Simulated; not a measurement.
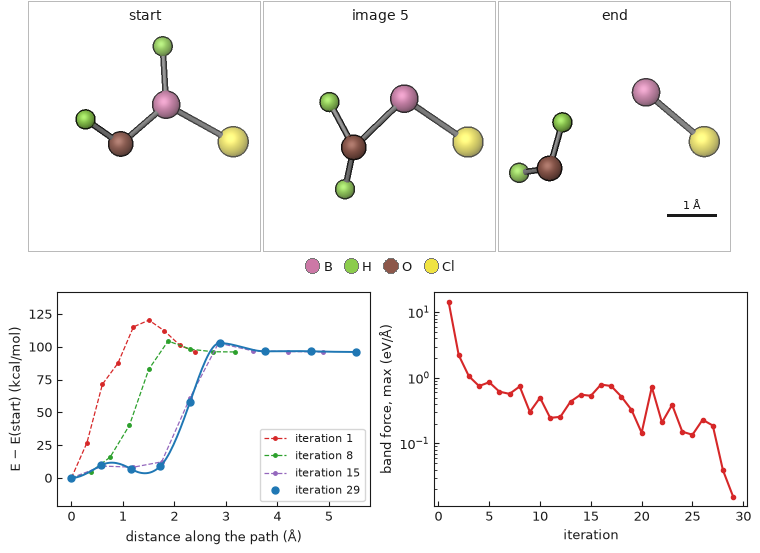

A nudged-elastic-band calculation for BH2OCl. Images are numbered from 0 (start) to 8 (end). The plot follows the band through its iterations. Style: ball-and-stick. Shown at a tilt.

The calculation used an electronic-structure code, RKS PBE-D4/def2-TZVP.

Input file:
```yaml
crystal:
  periodic: [false, false, false]
  atoms:
    - { symbol: B, position_ang: [0.217147, -0.119165, 0.177162] }
    - { symbol: H, position_ang: [0.151894, -0.090619, 1.376034] }
    - { symbol: O, position_ang: [1.361657, -0.390791, -0.496901] }
    - { symbol: H, position_ang: [2.109976, -0.556312, 0.102492] }
    - { symbol: Cl, position_ang: [-1.234074, 0.204986, -0.766987] }
basis:
  gaussian: { orbitals: def2-TZVP }
hamiltonian:
  xc: pbe
  dispersion: d4
neb:
  order_check: false
  images: 7
  f_tol: 0.03
  max_iterations: 60
  final_atoms:
    - { symbol: B, position_ang: [-0.9072619, -0.16939879, 0.3834661] }
    - { symbol: H, position_ang: [1.1572502, -0.11367801, 0.92450718] }
    - { symbol: O, position_ang: [1.85318275, 0.00959239, 0.24138983] }
    - { symbol: H, position_ang: [2.09320554, -0.89937226, -0.01082358] }
    - { symbol: Cl, position_ang: [-1.58977659, 0.22095567, -1.14673953] }
  initial_path:
    images:
      - { positions_ang: [[0.217147, -0.119165, 0.177162], [0.151894, -0.090619, 1.376034], [1.361657, -0.390791, -0.496901], [2.109976, -0.556312, 0.102492], [-1.234074, 0.204986, -0.766987]] }
      - { positions_ang: [[0.16285676, -0.08881271, 0.13431943], [0.28148798, -0.10177798, 1.33596677], [1.42077364, -0.29230514, -0.32252287], [2.06186029, -0.6470777, 0.06231998], [-1.32037868, 0.17807253, -0.81828331]] }
      - { positions_ang: [[0.10856653, -0.05846042, 0.09147685], [0.41108197, -0.11293696, 1.29589954], [1.47989028, -0.19381927, -0.14814474], [2.01374458, -0.7378434, 0.02214796], [-1.40668336, 0.15115905, -0.86957961]] }
      - { positions_ang: [[0.05427629, -0.02810813, 0.04863428], [0.54067595, -0.12409594, 1.25583231], [1.53900693, -0.09533341, 0.0262334], [1.96562887, -0.8286091, -0.01802406], [-1.49298804, 0.12424558, -0.92087592]] }
      - { positions_ang: [[-1.394e-05, 0.00224416, 0.00579171], [0.67026993, -0.13525492, 1.21576508], [1.59812357, 0.00315246, 0.20061153], [1.91751316, -0.9193748, -0.05819609], [-1.57929272, 0.09733211, -0.97217223]] }
      - { positions_ang: [[-0.22682593, -0.04066658, 0.10021031], [0.792015, -0.1298607, 1.1429506], [1.66188836, 0.00476244, 0.21080611], [1.96143626, -0.91437416, -0.04635296], [-1.58191369, 0.128238, -1.01581405]] }
      - { positions_ang: [[-0.45363792, -0.08357732, 0.1946289], [0.91376006, -0.12446647, 1.07013613], [1.72565316, 0.00637243, 0.22100068], [2.00535935, -0.90937353, -0.03450983], [-1.58453465, 0.15914389, -1.05945588]] }
      - { positions_ang: [[-0.68044991, -0.12648806, 0.2890475], [1.03550513, -0.11907224, 0.99732165], [1.78941796, 0.00798241, 0.23119526], [2.04928245, -0.9043729, -0.0226667], [-1.58715562, 0.19004978, -1.10309771]] }
      - { positions_ang: [[-0.9072619, -0.16939879, 0.3834661], [1.1572502, -0.11367801, 0.92450718], [1.85318275, 0.00959239, 0.24138983], [2.09320554, -0.89937226, -0.01082358], [-1.58977659, 0.22095567, -1.14673953]] }
```

Launched with:
```bash
dft run input.yaml --threads 4 --pin off --max-ram 5120MiB --backend cpu --events-out ev --progress --plain --runs-dir out
```

### How did the profile develop, and is the result final?

The run is converged, with reservations. The band converged in 29 iterations. The largest component of the band force went from 15 to 0.016 eV/Å. The climbing image converged on the top of the path. Its vibrational analysis gives one imaginary mode (1167i cm⁻¹), as a transition state must have. The first iteration put the highest image at 120.3 kcal/mol. The energy climbs by 102.8 kcal/mol to image 5 and then falls by 6.7 kcal/mol, so the end point sits at +96.0 kcal/mol.

Wall times: PBE-D4/def2-TZVP vibrational analysis, 7.3 s; PBE-D4/def2-TZVP path search (5 atoms), 63 s. They ran on 4 threads of Intel Xeon 6975P-C (Granite Rapids). The times give a sense of scale, and aren't a controlled comparison. The hosts were shared, so the times are rough. The program was a development build.
